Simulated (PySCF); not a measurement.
# C3H5ClO: a look at the electrons, part 3 of 4

For C3H5ClO, the scripts below compute its lowest excited states, analyse its density (charges, bond critical points, surface potential), pull one bond apart with RHF, UHF and CASSCF and see where an electron leaves and enters.

PySCF 2.14.0; Gaussian basis, gas phase. The steps go on from the part before.

### 6 Stretching a bond (6-31+g*)

File input.py:

```python
import numpy as np
from pyscf import gto, scf, mcscf

mol = gto.M(atom='''
C      2.38976     0.60490    -0.00015
O      1.76609    -0.65978     0.00023
C      0.41915    -0.69342    -0.00008
C     -0.41807     0.33755     0.00017
Cl    -2.12349     0.07972    -0.00004
H      3.46058     0.41077     0.00006
H      2.12024     1.17740    -0.89283
H      2.12032     1.17809     0.89172
H      0.06301    -1.71398    -0.00047
H     -0.13862     1.37648     0.00075
''', basis='6-31+g*', charge=0, spin=0, verbose=4)
# stretch the bond between atoms 2 and 3, from long to short, fragments rigid
a, b, move = 1, 2, [2, 3, 4, 8, 9]
xyz = mol.atom_coords(unit='Angstrom')
u = xyz[b] - xyz[a]
r0 = np.linalg.norm(u)
rows, last, dm_u = [], None, None
for r in [3.98, 3.12, 2.56, 2.2, 1.92, 1.7, 1.56, 1.42, 1.31]:
    new = xyz.copy()
    new[move] += u / r0 * (r - r0)
    m = mol.set_geom_(new, unit='Angstrom', inplace=False)
    rhf = scf.RHF(m).density_fit(auxbasis='def2-universal-jkfit').run()
    uhf = scf.UHF(m).density_fit(auxbasis='def2-universal-jkfit').newton()
    if dm_u is None:
        c = rhf.mo_coeff
        h = m.nelectron // 2 - 1
        ca, cb = c.copy(), c.copy()
        ca[:, h], cb[:, h] = (c[:, h] + c[:, h + 1]) / 2**.5, (c[:, h] - c[:, h + 1]) / 2**.5
        dm_u = np.array([x[:, :h + 1] @ x[:, :h + 1].T for x in (ca, cb)])
    uhf.kernel(dm0=dm_u)
    for _ in range(3):
        c, _, stable, _ = uhf.stability(return_status=True)
        if stable:
            break
        uhf.kernel(c, uhf.mo_occ)
    dm_u = uhf.make_rdm1()
    mc = mcscf.CASSCF(rhf, 2, 2)
    mc.natorb = True
    mc.fix_spin_(ss=0)
    guess = mcscf.addons.make_natural_orbitals(uhf)[1] if last is None else mcscf.project_init_guess(mc, last.mo_coeff, last.mol)
    mc.kernel(guess)
    last = mc
    act = slice(mc.ncore, mc.ncore + mc.ncas)
    print('r %.3f  RHF %.6f  UHF %.6f  <S^2> %.3f  CASSCF %.6f  occupations' % (r, rhf.e_tot, uhf.e_tot, uhf.spin_square()[0], mc.e_tot), mc.mo_occ[act].round(4))
    rows.append((new, rhf.e_tot, uhf.e_tot, uhf.spin_square()[0], mc.e_tot, mc.mo_occ[act], mc.mo_coeff[:, act], dm_u[0] - dm_u[1], rhf.converged and uhf.converged and mc.converged))
    np.savez('result.npz', **{k: [row[i] for row in rows] for i, k in enumerate('xyz rhf uhf s2 cas occ c spin ok'.split())})
```

On the command line:

```bash
OMP_NUM_THREADS=1 python input.py
```

What it wrote:

```text
[ENV] PYSCF_TMPDIR <dir>
[ENV] PYSCF_MAX_MEMORY 1375
[INPUT] verbose = 4
[INPUT] num. atoms = 10
[INPUT] num. electrons = 48
[INPUT] charge = 0
[INPUT] spin (= nelec alpha-beta = 2S) = 0
[INPUT] symmetry False subgroup None
[INPUT] Mole.unit = angstrom
[INPUT] Symbol           X                Y                Z      unit          X                Y                Z       unit  Magmom
[INPUT]  1 C      2.389760000000   0.604900000000  -0.000150000000 AA    4.515991903441   1.143095332749  -0.000283458919 Bohr   0.0
[INPUT]  2 O      1.766090000000  -0.659780000000   0.000230000000 AA    3.337426411333  -1.246803502466   0.000434637009 Bohr   0.0
[INPUT]  3 C      0.419150000000  -0.693420000000  -0.000080000000 AA    0.792078705111  -1.310373889296  -0.000151178090 Bohr   0.0
[INPUT]  4 C     -0.418070000000   0.337550000000   0.000170000000 AA   -0.790037800897   0.637877053347   0.000321253441 Bohr   0.0
[INPUT]  5 Cl    -2.123490000000   0.079720000000  -0.000040000000 AA   -4.012814528253   0.150648966650  -0.000075589045 Bohr   0.0
[INPUT]  6 H      3.460580000000   0.410770000000   0.000060000000 AA    6.539548432147   0.776242800188   0.000113383567 Bohr   0.0
[INPUT]  7 H      2.120240000000   1.177400000000  -0.892830000000 AA    4.006672918348   2.224963539063  -1.687204175795 Bohr   0.0
[INPUT]  8 H      2.120320000000   1.178090000000   0.891720000000 AA    4.006824096438   2.226267450089   1.685106579797 Bohr   0.0
[INPUT]  9 H      0.063010000000  -1.713980000000  -0.000470000000 AA    0.119071643109  -3.238952782982  -0.000888171279 Bohr   0.0
[INPUT] 10 H     -0.138620000000   1.376480000000   0.000750000000 AA   -0.261953835387   2.601170215941   0.001417294593 Bohr   0.0

nuclear repulsion = 208.954142810734
number of shells = 52
number of NR pGTOs = 199
number of NR cGTOs = 104
basis = 6-31+g*
ecp = {}
New geometry
   1 C      2.389760000000   0.604900000000  -0.000150000000 AA    4.515991903441   1.143095332749  -0.000283458919 Bohr
   2 O      1.766090000000  -0.659780000000   0.000230000000 AA    3.337426411333  -1.246803502466   0.000434637009 Bohr
   3 C     -2.212669198531  -0.759150023489  -0.000685716625 AA   -4.181338789484  -1.434585631852  -0.001295816621 Bohr
   4 C     -3.049889198531   0.271819976511  -0.000435716625 AA   -5.763455295493   0.513665310791  -0.000823385090 Bohr
   5 Cl    -4.755309198531   0.013989976511  -0.000645716625 AA   -8.986232022849   0.026437224094  -0.001220227576 Bohr
   6 H      3.460580000000   0.410770000000   0.000060000000 AA    6.539548432147   0.776242800188   0.000113383567 Bohr
   7 H      2.120240000000   1.177400000000  -0.892830000000 AA    4.006672918348   2.224963539063  -1.687204175795 Bohr
   8 H      2.120320000000   1.178090000000   0.891720000000 AA    4.006824096438   2.226267450089   1.685106579797 Bohr
   9 H     -2.568809198531  -1.779710023489  -0.001075716625 AA   -4.854345851487  -3.363164525538  -0.002032809810 Bohr
  10 H     -2.770439198531   1.310749976511   0.000144283375 AA   -5.235371329983   2.476958473385   0.000272656062 Bohr

******** <class 'pyscf.df.df_jk.DFRHF'> ********
method = DFRHF
initial guess = minao
damping factor = 0
level_shift factor = 0
DIIS = <class 'pyscf.scf.diis.CDIIS'>
diis_start_cycle = 1
diis_space = 8
diis_damp = 0
SCF conv_tol = 1e-09
SCF conv_tol_grad = None
SCF max_cycles = 50
direct_scf = False
Set gradient conv threshold to 3.16228e-05
Initial guess from minao.
******** <class 'pyscf.df.df.DF'> ********
auxbasis = def2-universal-jkfit
init E= -650.871207865471
[... the frontier-level lines of each cycle are left out ...]
cycle= 1 E= -650.165820743067  delta_E= 0.705  |g|= 0.95  |ddm|=  2.7
cycle= 2 E= -645.598619760253  delta_E= 4.57  |g|=  2.8  |ddm|= 3.96
cycle= 3 E= -650.328541887891  delta_E= -4.73  |g|= 0.574  |ddm|= 3.78
cycle= 4 E= -650.402786419744  delta_E= -0.0742  |g|= 0.293  |ddm|= 0.536
cycle= 5 E= -650.456243663954  delta_E= -0.0535  |g|= 0.0933  |ddm|= 0.719
cycle= 6 E= -650.455165876862  delta_E= 0.00108  |g|= 0.297  |ddm|= 0.548
cycle= 7 E= -650.458749873229  delta_E= -0.00358  |g|= 0.274  |ddm|= 0.0523
cycle= 8 E= -650.46744053395  delta_E= -0.00869  |g|= 0.219  |ddm|= 0.191
cycle= 9 E= -650.479578299997  delta_E= -0.0121  |g|= 0.0601  |ddm|= 0.393
cycle= 10 E= -650.48047753718  delta_E= -0.000899  |g|= 0.0134  |ddm|= 0.171
cycle= 11 E= -650.480538150999  delta_E= -6.06e-05  |g|= 0.00322  |ddm|= 0.0495
cycle= 12 E= -650.480544940949  delta_E= -6.79e-06  |g|= 0.0011  |ddm|= 0.00792
cycle= 13 E= -650.48054670098  delta_E= -1.76e-06  |g|= 0.000369  |ddm|= 0.0062
cycle= 14 E= -650.480546974219  delta_E= -2.73e-07  |g|= 0.000241  |ddm|= 0.00209
cycle= 15 E= -650.480547020987  delta_E= -4.68e-08  |g|= 8.48e-05  |ddm|= 0.000887
cycle= 16 E= -650.480547026602  delta_E= -5.62e-09  |g|= 1.77e-05  |ddm|= 0.000566
cycle= 17 E= -650.480547027013  delta_E= -4.11e-10  |g|= 6.45e-06  |ddm|= 0.00013
Extra cycle  E= -650.480547027047  delta_E= -3.39e-11  |g|= 4.32e-06  |ddm|= 8.05e-05
converged SCF energy = -650.480547027047

******** <class 'pyscf.soscf.newton_ah.SecondOrderDFUHF'> ********
method = SecondOrderDFUHF
initial guess = minao
damping factor = 0
level_shift factor = 0
DIIS = <class 'pyscf.scf.diis.CDIIS'>
diis_start_cycle = 1
diis_space = 8
diis_damp = 0
SCF conv_tol = 1e-09
SCF conv_tol_grad = None
SCF max_cycles = 50
direct_scf = False
number electrons alpha = 24  beta = 24
******** <class 'pyscf.df.df_jk.DFUHF'> Newton solver flags ********
SCF tol = 1e-09
conv_tol_grad = None
max. SCF cycles = 50
direct_scf = False
max_cycle_inner = 12
max_stepsize = 0.05
ah_start_tol = 1e+09
ah_level_shift = 0
ah_conv_tol = 1e-12
ah_lindep = 1e-14
ah_start_cycle = 1
ah_max_cycle = 40
ah_grad_trust_region = 2.5
kf_interval = 4
kf_trust_region = 5
canonicalization = True
Set conv_tol_grad to 3.16228e-05
******** <class 'pyscf.df.df.DF'> ********
auxbasis = def2-universal-jkfit
Initial guess E= -650.690718608805  |g|= 0.095335
macro= 0  E= -650.679893043203  delta_E= 0.0108256  |g|= 0.035567  3 KF 13 JK
macro= 1  E= -650.710674337869  delta_E= -0.0307813  |g|= 0.0199876  3 KF 9 JK
macro= 2  E= -650.711244589985  delta_E= -0.000570252  |g|= 6.34044e-05  4 KF 15 JK
macro= 3  E= -650.711244591949  delta_E= -1.96428e-09  |g|= 1.98282e-05  1 KF 3 JK
macro= 4  E= -650.711244591949  delta_E= 3.41061e-13  |g|= 5.51483e-06  1 KF 2 JK
Canonicalize SCF orbitals
macro X = 5  E=-650.711244591949  |g|= 5.51483e-06  total 13 KF 48 JK
converged SCF energy = -650.711244591949  <S^2> = 1.2864747  2S+1 = 2.4790923
uhf_internal: lowest eigs of H = [0.00432151 0.20212145 0.28456343]
<class 'pyscf.soscf.newton_ah.SecondOrderDFUHF'> wavefunction is stable in the internal stability analysis

******** <class 'pyscf.mcscf.df.DFCASSCF'> ********
CAS (1e+1e, 2o), ncore = 23, nvir = 79
max_cycle_macro = 50
max_cycle_micro = 4
conv_tol = 1e-07
conv_tol_grad = None
...
Initial guess E= -650.813643489404  |g|= 0.0434648
macro= 0  E= -650.814664053134  delta_E= -0.00102056  |g|= 5.68145e-05  3 KF 11 JK
macro= 1  E= -650.814664053134  delta_E= -1.13687e-13  |g|= 8.98396e-06  1 KF 2 JK
Canonicalize SCF orbitals
macro X = 2  E=-650.814664053134  |g|= 8.98396e-06  total 5 KF 16 JK
converged SCF energy = -650.814664053134  <S^2> = 5.3556242e-08  2S+1 = 1.0000001
uhf_internal: lowest eigs of H = [0.037696   0.39106645 0.47528562]
<class 'pyscf.soscf.newton_ah.SecondOrderDFUHF'> wavefunction is stable in the internal stability analysis

******** <class 'pyscf.mcscf.df.DFCASSCF'> ********
CAS (1e+1e, 2o), ncore = 23, nvir = 79
max_cycle_macro = 50
max_cycle_micro = 4
conv_tol = 1e-07
conv_tol_grad = None
orbital rotation max_stepsize = 0.02
orbital rotation threshold for CI restart = 0.01
augmented hessian ah_max_cycle = 30
augmented hessian ah_conv_tol = 1e-12
augmented hessian ah_linear dependence = 1e-14
augmented hessian ah_level shift = 1e-08
augmented hessian ah_start_tol = 2.5
augmented hessian ah_start_cycle = 3
augmented hessian ah_grad_trust_region = 3
kf_trust_region = 3
kf_interval = 4
ci_response_space = 4
ci_grad_trust_region = 3
with_dep4 0
natorb = True
canonicalization = True
sorting_mo_energy = False
ao2mo_level = 2
internal_rotation = False
******** <class 'pyscf.fci.addons.SpinPenaltyFCISolver'> ********
max. cycles = 50
conv_tol = 1e-08
davidson only = True
linear dependence = 1e-12
level shift = 0.001
max iter space = 12
nroots = 1
pspace_size = 400
spin = None
DFCASCI/DFCASSCF: density fitting for JK matrix and 2e integral transformation
CASCI E = -650.787872245432  S^2 = 0.0000000
Set conv_tol_grad to 0.000316228
macro iter   1 ( 13 JK    4 micro), CASSCF E = -650.832309186119  dE = -4.44369407e-02  S^2 = 0.0000000
               |grad[o]|=0.821  |grad[c]|=0.0355  |ddm|=0.0357  |maxRot[o]|=0.0684
macro iter   2 ( 13 JK    4 micro), CASSCF E = -650.832345580693  dE = -3.63945736e-05  S^2 = 0.0000000
               |grad[o]|=0.0137  |grad[c]|=0.000415  |ddm|=0.000491  |maxRot[o]|=0.0176
macro iter   3 (  5 JK    1 micro), CASSCF E = -650.832346121631  dE = -5.40937890e-07  S^2 = 0.0000000
               |grad[o]|=0.000216  |grad[c]|=0.000151  |ddm|=3.78e-05  |maxRot[o]|=0.00374
macro iter   4 (  3 JK    1 micro), CASSCF E = -650.832346122917  dE = -1.28625288e-09  S^2 = 0.0000000
               |grad[o]|=2.93e-05  |grad[c]|=1.64e-05  |ddm|=3.59e-06  |maxRot[o]|=7.87e-05
1-step CASSCF converged in   4 macro ( 34 JK  10 micro) steps
CASSCF canonicalization
Natural occ [1.98546559 0.01453441]
Natural orbital (expansion on meta-Lowdin AOs) in CAS space
               #1        #2
0 C 1s          -0.00000  -0.00002
0 C 2s           0.03063   0.01000
0 C 3s           0.01314   0.04005
0 C 4s           0.00900   0.02196
0 C 2px         -0.02092   0.04970
0 C 2py         -0.04610  -0.00592
0 C 2pz          0.00002   0.00001
0 C 3px         -0.01873   0.00530
0 C 3py         -0.00233  -0.06165
0 C 3pz         -0.00001   0.00003
0 C 4px         -0.00517  -0.00346
0 C 4py         -0.00868  -0.02161
0 C 4pz          0.00000   0.00000
0 C 3dxy        -0.00050  -0.01626
0 C 3dyz        -0.00001  -0.00001
0 C 3dz^2       -0.00294  -0.00335
0 C 3dxz        -0.00000   0.00000
0 C 3dx2-y2     -0.01342  -0.01244
1 O 1s          -0.00241  -0.00079
1 O 2s          -0.21894   0.33213
1 O 3s           0.03589   0.06247
1 O 4s           0.00572   0.06105
1 O 2px          0.75096  -0.48953
1 O 2py         -0.14140   0.02160
1 O 2pz          0.00028  -0.00014
1 O 3px         -0.02733   0.12876
1 O 3py         -0.02088  -0.09181
1 O 3pz          0.00000   0.00008
1 O 4px         -0.00575  -0.09118
1 O 4py          0.01224   0.04242
1 O 4pz         -0.00001  -0.00006
1 O 3dxy         0.01774  -0.03307
1 O 3dyz         0.00001  -0.00000
1 O 3dz^2        0.02685  -0.01932
1 O 3dxz        -0.00003   0.00003
1 O 3dx2-y2     -0.03371   0.04549
2 C 1s          -0.00327   0.00072
2 C 2s          -0.24964  -0.44027
2 C 3s           0.03535   0.02134
2 C 4s          -0.01855   0.01462
2 C 2px         -0.51511  -0.58954
2 C 2py         -0.08286  -0.10485
2 C 2pz         -0.00007  -0.00007
2 C 3px          0.06716   0.09303
2 C 3py         -0.00794  -0.01531
2 C 3pz          0.00001   0.00001
2 C 4px         -0.02044   0.02640
2 C 4py          0.00229  -0.00244
2 C 4pz         -0.00000   0.00002
2 C 3dxy        -0.01503  -0.04618
2 C 3dyz        -0.00000  -0.00001
2 C 3dz^2        0.02273   0.05793
2 C 3dxz        -0.00001  -0.00002
2 C 3dx2-y2     -0.03759  -0.09291
3 C 1s           0.00017  -0.00005
3 C 2s           0.03765   0.03890
3 C 3s           0.00610  -0.00142
3 C 4s           0.00897   0.01292
3 C 2px          0.00929   0.01636
3 C 2py         -0.02874  -0.02276
3 C 2pz         -0.00002  -0.00007
3 C 3px          0.01881   0.02905
3 C 3py          0.00891   0.02957
3 C 3pz          0.00000  -0.00000
3 C 4px          0.01107   0.01994
3 C 4py         -0.01018  -0.01548
3 C 4pz         -0.00000  -0.00000
3 C 3dxy        -0.00323  -0.01456
3 C 3dyz         0.00000   0.00000
3 C 3dz^2       -0.00022  -0.00237
3 C 3dxz        -0.00000  -0.00001
3 C 3dx2-y2     -0.00213   0.00338
4 Cl 1s          0.00001   0.00001
4 Cl 2s         -0.00008  -0.00007
4 Cl 3s         -0.02043  -0.02659
4 Cl 4s         -0.00354  -0.01107
4 Cl 5s          0.00204  -0.00169
4 Cl 2px        -0.00004   0.00008
4 Cl 2py         0.00004   0.00003
4 Cl 2pz         0.00000   0.00000
4 Cl 3px        -0.05302  -0.08293
4 Cl 3py         0.01683   0.02290
4 Cl 3pz         0.00000   0.00002
4 Cl 4px        -0.00246  -0.01030
4 Cl 4py         0.01129   0.01892
4 Cl 4pz         0.00000   0.00001
4 Cl 5px         0.00984   0.01183
4 Cl 5py        -0.00062  -0.00378
4 Cl 5pz         0.00000  -0.00000
4 Cl 3dxy       -0.00234   0.00113
4 Cl 3dyz       -0.00000  -0.00000
4 Cl 3dz^2       0.00115   0.00372
4 Cl 3dxz       -0.00000  -0.00000
4 Cl 3dx2-y2    -0.00084  -0.00335
5 H 1s          -0.06205   0.02832
5 H 2s          -0.00790   0.01851
6 H 1s           0.02896   0.01516
6 H 2s           0.00650   0.00615
7 H 1s           0.02893   0.01516
7 H 2s           0.00649   0.00614
8 H 1s           0.04822  -0.00101
8 H 2s           0.00390  -0.01457
9 H 1s           0.02599   0.03569
9 H 2s           0.00277   0.00092
<CAS-nat-orb|mo-hf>  24     10      -0.48161989
<CAS-nat-orb|mo-hf>  24     15       0.59364572
<CAS-nat-orb|mo-hf>  25     53       0.53039517
CASSCF energy = -650.832346122917
CASCI E = -650.832346122917  E(CI) = -2.60785094446646  S^2 = 0.0000000
r 1.310  RHF -650.814664  UHF -650.814664  <S^2> 0.000  CASSCF -650.832346  occupations [1.9855 0.0145]
```

It took 8.1 min on 1 thread of Arm Neoverse V2, shared host; peak memory 0.4 GiB.

### 7 What the saved matrices give

Energies in eV, each from its own lowest point:

```
O2–C3 (Å)   RHF   UHF  CASSCF  ⟨S²⟩ (UHF)  unpaired electrons (CASSCF)
     3.98  9.09  2.81    3.70        1.29                         1.99
     3.12  7.81  2.82    3.66        1.28                         1.86
     2.56  6.21  2.85    3.46        1.24                         1.29
     2.20  4.64  2.85    2.96        1.11                         0.54
     1.92  3.05  2.63    2.10        0.73                         0.14
     1.70  1.64  1.64    1.13        0.05                         0.03
     1.56  0.77  0.77    0.48        0.00                         0.01
     1.42  0.12  0.12    0.01        0.00                         0.00
     1.31  0.00  0.00    0.00        0.00                         0.00
```

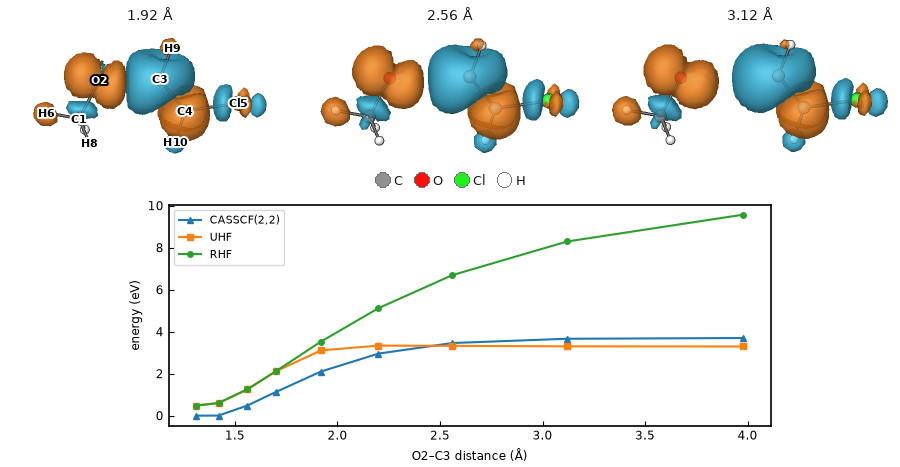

Rigid stretch of the O2–C3 bond. Broken-symmetry UHF spin density at ±0.03 e/Å³ (light blue: α, orange: β). Below: energies along the scan.

**How does the broken-symmetry solution share the spin, and how far is it from a pure singlet?**

At 3.12 Å excess α spin lies mostly on C3 and excess β on O2; the two could be swapped at no cost. ⟨S²⟩ is 0.73 at 1.92 Å, 1.24 at 2.56 Å and 1.28 at 3.12 Å, against 0 for a pure singlet and 1 for an equal mix of singlet and triplet.

**Where does the UHF solution part from RHF?**

Between 1.56 Å (⟨S²⟩ = 0, the two coincide) and 1.70 Å (⟨S²⟩ = 0.05); at 3.98 Å ⟨S²⟩ is 1.29 and UHF lies 6.3 eV below RHF.

(Part 3 of 4 ends here.)
